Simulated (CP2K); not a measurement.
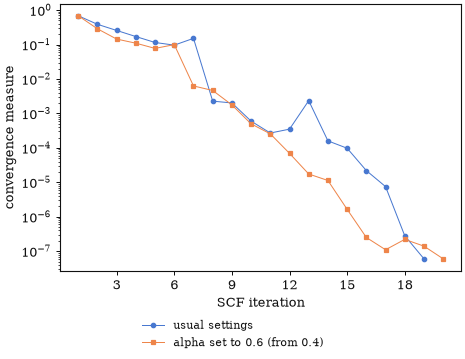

Two SCF runs that differ in one setting.
- system: C2H2BrF (SMILES F/C=C/Br)
- method: RHF PM3 in CP2K

Q: Which runs converged, and in how many iterations?

A: “usual settings” converged in 19 iterations. “alpha set to 0.6 (from 0.4)” converged in 20 iterations. CP2K mixes the density linearly, with weight alpha, until the error falls below EPS_DIIS, and only then turns to DIIS. That happens at step 7 with the usual settings and at step 6 in the changed run. Both end at the same energy within 1 meV.

Cost: two timed runs behind this (inputs of 6 atoms) needed 0.45 s of wall time each, on one thread of Arm Neoverse N1. The hosts were shared with other jobs, which can slow a run.
